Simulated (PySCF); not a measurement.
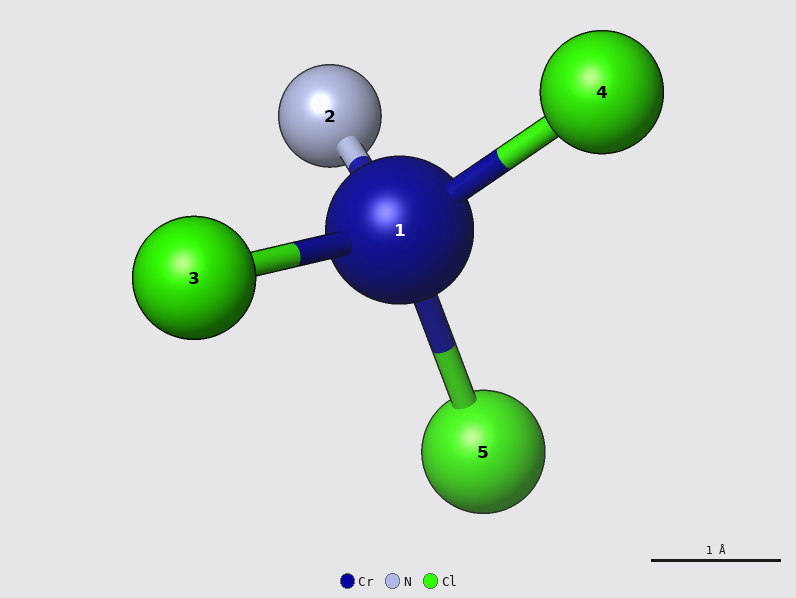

The view is orthographic, and the bar gives the scale. The species is neutral and a spin singlet. The geometry was computed by an optimisation with PBE0/def2-SVP.

Write Cartesian coordinates in Å in the frame of the picture: x to the right, y up, z towards the viewer, origin at the mean of the atomic positions.

```xyz
5
CrNCl3
Cr  -0.02   0.03  -0.03
N   -0.56   0.92  -1.07
Cl  -1.62  -0.35   1.29
Cl   1.56   1.10   0.87
Cl   0.64  -1.70  -1.05
```

The search tried a few shapes and spins; others may lie lower.

The calculation behind this (5 atoms in its input) took 27 s of wall time on 4 threads (processor not recorded).
